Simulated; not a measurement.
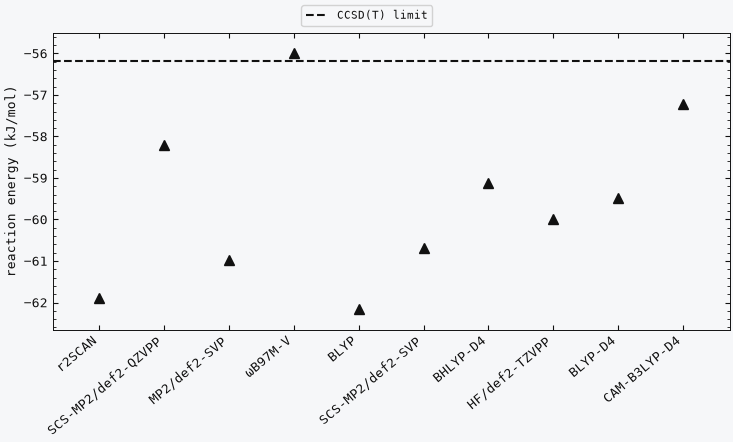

Electronic reaction energy of CH₆B₂S (BCBS) + H₂S (S) → BH₃S₂ (SBS) + CH₅B (BC) (SMILES in brackets) at several levels (functionals in def2-TZVPP unless a basis is named), isolated molecules at PBE0-D4 triple-zeta geometries, minima by their frequencies, no zero-point or thermal terms. The line is frozen-core CCSD(T) at the basis limit (MP2 extrapolated from triple and quadruple zeta, plus CCSD(T) less MP2 in a smaller set). No dispersion term is added to r2SCAN and BLYP. The distance of SCS-MP2/def2-QZVPP, MP2/def2-SVP and SCS-MP2/def2-SVP to the limit includes basis error.

Q: What range do the values span, the line included?

A: From −62.2 kJ/mol (BLYP) to −56.0 kJ/mol (ωB97M-V).

Q: What do zero-point energy and temperature add?

A: Zero-point change 6.7 kJ/mol; at 298.15 K and 1 bar the CCSD(T) limit plus thermal terms gives an enthalpy of reaction of −51.2 and a free energy of −52.3 kJ/mol (harmonic PBE0-D4 modes, ideal gas).

Caveats: one conformer of each flexible molecule.
